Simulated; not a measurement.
**Single-point calculation of BAs**

The run: single-point calculation of BAs (2 atoms in the cell). Method and program: DFT, PBE, PAW with the program's default frozen-core files, scalar-relativistic, no spin polarisation.

Its volume is 0.86 times that of the source entry. It belongs to a series of runs on one base structure; here: volume scaled by 0.86, to set the pressure. Figures and captions count atoms from 1; the log counts them from 0 in places.

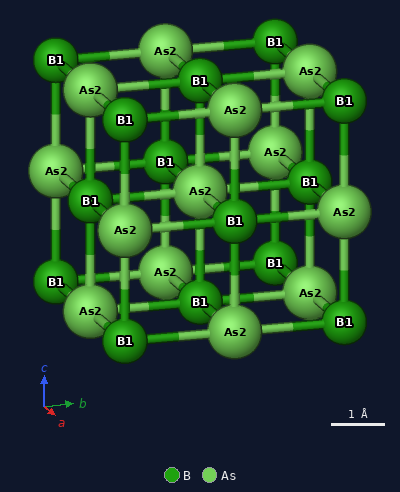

**Figure 1.** The structure (ball-and-stick view of the cell 4 times as large as that of the calculation, set on its symmetry axes, seen slightly off an axis; atoms are numbered from 1 in the order of the input). Near neighbours in the crystal (not all of them lie inside the picture): B has 6 As at 2.19 Å; As has 6 B at 2.19 Å.

## The input
```yaml
crystal:
  lattice:
    - [0.0, 2.1936303269, 2.1936303269]
    - [2.1936303269, 0.0, 2.1936303269]
    - [2.1936303269, 2.1936303269, 0.0]
  atoms:
    - { symbol: B, position: [0.0, 0.0, 0.0] }
    - { symbol: As, position: [0.5, 0.5, 0.5] }
kpoints:
  mp_grid: { grid: [16, 16, 16] }
scf:
  occupations: { method: fermi_dirac, width: 0.05 }
hamiltonian:
  xc: pbe
  pseudopotentials: { kind: paw }
output:
  forces: true
  stress: true
  eigenvalues: true
  write_density: true
  write_potential: true
  elf: true
  volumetric_format: npy
```

Run as:
```bash
dft run input.yaml --threads 1 --pin off --max-ram 3584MiB --backend cpu --events-out ev --progress --plain --runs-dir out
```

## Log
```
Engine: dft, x86_64-unknown-linux-gnu
Pseudopotentials: kind: paw
Pseudopotential: B, paw, valence charge 3, recommended cutoff 420 eV (normal), B.paw
Pseudopotential: As, paw, valence charge 15, recommended cutoff 420 eV (normal), As.paw
Functional definition: PBE
  parameter kappa = 0.804
  parameter beta = 0.06672455060314922
  exchange = pbe_x(kappa = kappa, mu = beta*pi^2/3)
  correlation = pbe_c(beta = beta)
Crystal: 2 atoms, lattice volume = 21.112 Å³
Basis set: ecut = 420 eV, 411 PW (Γ), exchange–correlation on 48×48×48 points (8 copies of the dense FFT grid, shifted against one another)
Bands: 13, of which v1, the nominal top of the filled ones, is band 9 counted from 1 (8 counted from 0)
Symmetry: 48 space group operations
Space group: Fm-3m (ITA 225), of the structure as read, at distance tolerance 2.8e-5 Å
k-points: 145 of 4096
Non-local potential: B, projectors of the file, l = 0: 2, l = 1: 2, l = 2: 1
Non-local potential: As, projectors of the file, l = 0: 2, l = 1: 2, l = 2: 3, l = 3: 1
PAW form: soft (Blöchl's): semilocal exchange-correlation on the pseudo side does not see the compensation charge
PAW one-centre angular grid: B, 110 points (default); XC on 64 Gauss nodes
PAW one-centre angular grid: As, 590 points (default); XC on 64 Gauss nodes
Initial density: superposition of atomic densities (neutral atoms: chi_scale 0, normalization atom), corrected by the library's trained network
Initial wavefunctions: pseudopotential atomic-orbital guess
Functional: x = pbe(κ = 0.804, μ = 0.2195149727645171), c = pbe(β = 0.06672455060314922)
SCF iter   1: F=—  HF=-5010.058186 eV  |F-HF|=—  |Δ(HF+E_count)|=         —  Δρ=2.95e-3  dr2=1.11e-3  ethr=1.77e-3  ⟨swp⟩=5.1  Hψ=9801  notcnv=0
preconditioner: auto → none  [metal: Δε(μ)=0.031 eV  Ē_g=13.223 eV  σ=0.050 eV  W_gap=0.15  n_scr=8 (ndim 8)  ℏωp=22.9 eV  f_vac=0.000  D(μ)=0.56/eV (n_scr^D=0)  sad-step TF]
SCF iter   2: F=—  HF=-5010.058040 eV  |F-HF|=—  |Δ(HF+E_count)|=   1.46e-4  Δρ=1.72e-3  dr2=3.91e-4  ethr=6.17e-6  ⟨swp⟩=2.6  Hψ=4205  notcnv=0
SCF iter   3: F=—  HF=-5010.058101 eV  |F-HF|=—  |Δ(HF+E_count)|=   6.06e-5  Δρ=5.63e-4  dr2=8.21e-5  ethr=2.17e-6  ⟨swp⟩=2.8  Hψ=3238  notcnv=0
SCF iter   4: F=—  HF=-5010.058052 eV  |F-HF|=—  |Δ(HF+E_count)|=   4.86e-5  Δρ=1.62e-4  dr2=2.75e-6  ethr=4.56e-7  ⟨swp⟩=2.0  Hψ=3190  notcnv=0
iter 5 did not close the SCF: its close was put off for the readings that it lacked (scf_convergence_deferred on its scf_iter line)
SCF iter   5: F=-5010.058053 eV  HF=-5010.058053 eV  |F-HF|=1.10e-8  |Δ(HF+E_count)|=   5.32e-7  Δρ=1.41e-5  dr2=1.13e-8  ethr=1.53e-8  ⟨swp⟩=2.3  Hψ=2946  notcnv=0
SCF iter   6: F=-5010.058053 eV  HF=-5010.058053 eV  |F-HF|=2.82e-10  |Δ(HF+E_count)|=   8.60e-9  Δρ=1.16e-6  dr2=2.11e-10  ethr=6.29e-11  ⟨swp⟩=4.4  Hψ=9511  notcnv=0
SCF 1 converged in 6 iterations: F = -5010.058053 eV  dr2 = 2.11e-10
  greatest PAW one-centre occupation: 0.999 electrons in one spin orbital (limit 2), on the As atom at site 1 (counted from 0), in its partial waves of l = 2
```

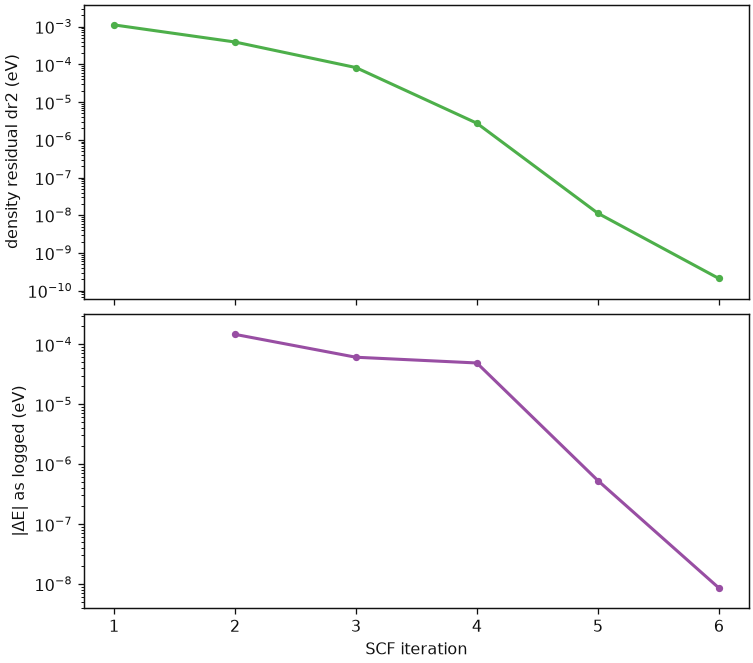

**Figure 2.** Convergence of the self-consistent field: density residual dr2 and size of the energy change against the SCF iteration. The residual falls at every step.

```
SCF converged after 6 iterations
Free energy (F): -5010.058053 eV
Harris-Foulkes:  -5010.058053 eV  (|F-HF|=2.82e-10)
Internal energy: -5010.053160 eV  (E = F + TS)
E sigma→0 (E₀):  -5010.055606 eV
Entropy (-TS):   -0.004893 eV (-2.446 meV/atom)
Fermi energy:    15.674573 eV
--- Per-component energies (eV) ---
  E_band       = -136.480767
  E_kinetic    = 154.963820
  E_local      = -1375.010498  (includes V_loc(G=0)·N_el)
  E_nonlocal   = -656.584930
  E_hartree    = 816.355250
  E_xc         = -113.246353
  E_vxc        = -120.113005  (∫ρ·V_xc dr)
  E_paw        = -1914.940731  (= ΣΔE_a)
  E_vpaw       = 227.552653  (= ΣTr[D̂ρ^β])
  E_aug_tail   = 0.000002  (compensation charges beyond the density's cutoff)
  E_ewald      = -1921.589720
  E_smearing   = -0.004893  (= −TS)
  E_closure    = 0.000000  (closes the sum)
  Σ components = -5010.058053   (vs F -5010.058053, Δ=0.00e0)
--- Forces (eV/Å), atoms counted from 1 ---
  atom   1  B     -0.00000000     0.00000000    -0.00000000
  atom   2  As    -0.00000000     0.00000000    -0.00000000
  max |Σ_I F_I| component: 1.56e-30 eV/Å
--- Stress (GPa, compression-positive) ---
       26.901885      -0.000000      -0.000000
       -0.000000      26.901885      -0.000000
        0.000000       0.000000      26.901885
  P = ⅓ Tr σ = 26.9019 GPa (269.019 kbar)
--- Band table (eV; the first three rows and the last of 145) ---
  k-point 0: bands = ["-20.6097", "-20.6097", "-20.6097", "-20.6086", "-20.6086", "-1.8825", "15.5965", "15.5965", "15.5965", "21.3543", "24.4029", "24.4029", "24.4029"]
  k-point 1: bands = ["-20.6095", "-20.6095", "-20.6095", "-20.6083", "-20.6083", "-1.7984", "15.0237", "15.5827", "15.5827", "21.5514", "23.8725", "23.8725", "24.1024"]
  k-point 2: bands = ["-20.6105", "-20.6105", "-20.6091", "-20.6058", "-20.6058", "-1.5467", "13.6520", "15.5542", "15.5542", "21.7536", "22.7681", "22.7681", "23.6404"]
  k-point 144: bands = ["-20.6231", "-20.6042", "-20.6003", "-20.6003", "-20.5765", "4.9849", "8.1082", "8.1870", "8.1870", "19.1717", "20.8763", "25.3430", "25.3430"]
```

## File rho_z.tsv
```
# z_ang	rho[e/angstrom^3]
# format = dft-planar-average/11
# lattice	0.000000000	2.193630327	2.193630327
# lattice	2.193630327	0.000000000	2.193630327
# lattice	2.193630327	2.193630327	0.000000000
# sites	2
# site	5	0.000000000	0.000000000	0.000000000
# site	33	2.193630327	2.193630327	2.193630327
0.000000	3.612575e-1
0.129261	3.659833e-1
0.258522	3.786424e-1
0.387783	3.960598e-1
0.517044	4.177256e-1
0.646305	4.516984e-1
0.775565	5.193215e-1
0.904826	6.554412e-1
1.034087	8.964674e-1
1.163348	1.249789e0
1.292609	1.658173e0
1.421870	1.996709e0
1.551131	2.129444e0
1.680392	1.996709e0
1.809653	1.658173e0
1.938914	1.249789e0
2.068175	8.964674e-1
2.197435	6.554412e-1
2.326696	5.193215e-1
2.455957	4.516984e-1
2.585218	4.177256e-1
2.714479	3.960598e-1
2.843740	3.786424e-1
2.973001	3.659833e-1
```

## File v_z.tsv
```
# z_ang	v_es[eV]	v_tot[eV]
# format = dft-planar-average/11
# xc	pbe
# density_cutoff_ev	1680
# datasets	B=:simpson_from_first_knot:soft	As=:simpson_from_first_knot:soft
# lattice	0.000000000	2.193630327	2.193630327
# lattice	2.193630327	0.000000000	2.193630327
# lattice	2.193630327	2.193630327	0.000000000
# sites	2
# site	5	0.000000000	0.000000000	0.000000000
# site	33	2.193630327	2.193630327	2.193630327
0.000000	6.664557e0	-4.951057e0
0.129261	6.835747e0	-4.782803e0
0.258522	7.265377e0	-4.367922e0
0.387783	7.736442e0	-3.948476e0
0.517044	8.101076e0	-3.687228e0
0.646305	8.377634e0	-3.541519e0
0.775565	8.646437e0	-3.418267e0
0.904826	8.980503e0	-3.258492e0
1.034087	9.444970e0	-2.982835e0
1.163348	1.005011e1	-2.542717e0
1.292609	1.066722e1	-2.044354e0
1.421870	1.111326e1	-1.664944e0
1.551131	1.127540e1	-1.522904e0
1.680392	1.111326e1	-1.664944e0
1.809653	1.066722e1	-2.044354e0
1.938914	1.005011e1	-2.542717e0
2.068175	9.444970e0	-2.982835e0
2.197435	8.980503e0	-3.258492e0
2.326696	8.646437e0	-3.418267e0
2.455957	8.377634e0	-3.541519e0
2.585218	8.101076e0	-3.687228e0
2.714479	7.736442e0	-3.948476e0
2.843740	7.265377e0	-4.367922e0
2.973001	6.835747e0	-4.782803e0
```

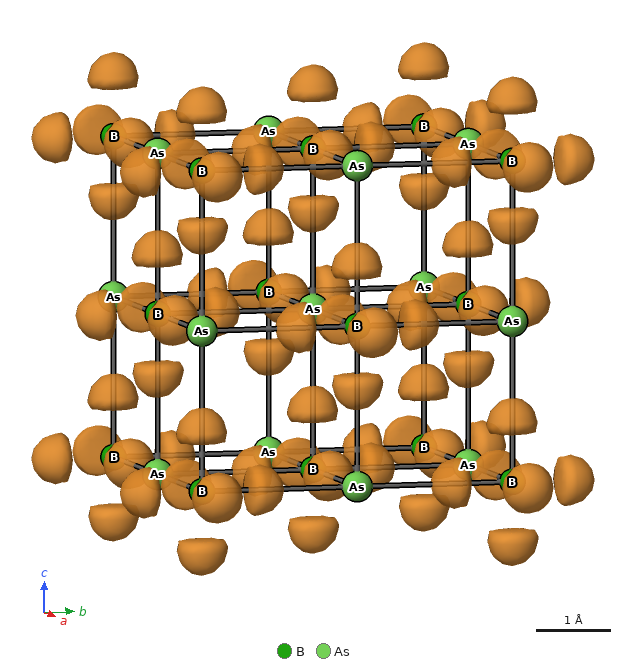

**Figure 3.** Isosurface of the ELF at 0.7 (orange), seen slightly off an axis. Core shells and regions of very low density are left out. Sticks mark near contacts. The outline is the cell set on symmetry axes. In a PAW calculation such maps are meaningful between the atoms, not at the nuclei.

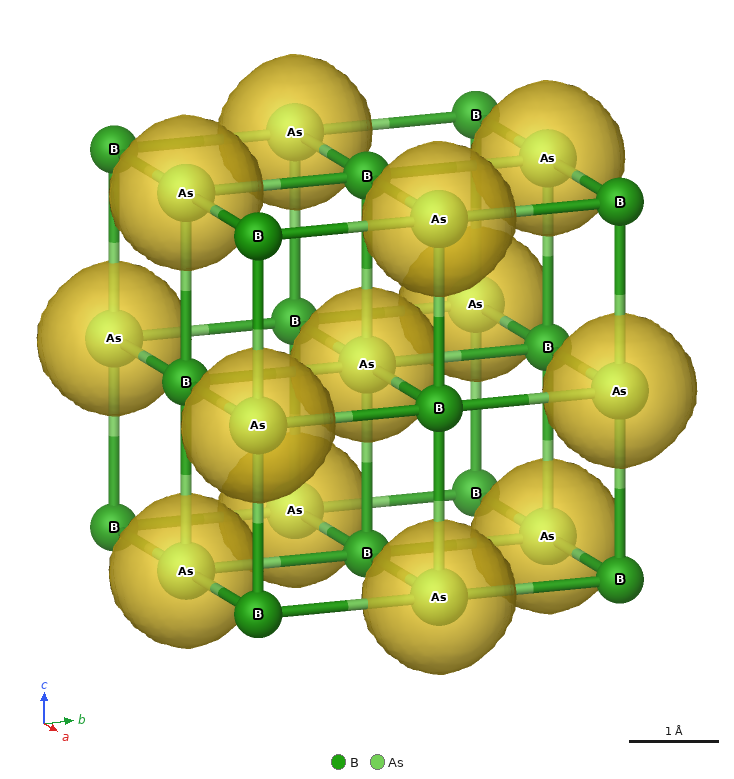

**Figure 4.** Isosurface of the valence pseudo-density at 0.8 e/Å³ (yellow), seen slightly off an axis. Sticks mark near contacts. The outline is the cell set on symmetry axes. At this value the density breaks into separate islands; it holds about 60 % of the electrons treated as valence. It is pinched off along the B–As (2.19 Å) contacts. On the grid the lowest density along these lines, outside the cores, is 0.57 e/Å³ (B–As, 2.19 Å).

## Summary

```tsv
quantity	value
outcome	converged
space group (tolerance 0.01 Å)	Fm-3m (225)
electrons treated	18
free energy	−5010.0581 eV
Fermi energy	15.675 eV
pressure	26.90 GPa
largest force (length of the vector)	under 0.001 eV/Å
hardware	1 thread of Intel Xeon (Sapphire Rapids), 64 GiB of memory available, shared host
wall time	2.4 s
peak memory	0.37 GiB
```

## Remarks

The cell is under a pressure of 27 GPa at this level, so it is not at its equilibrium volume.
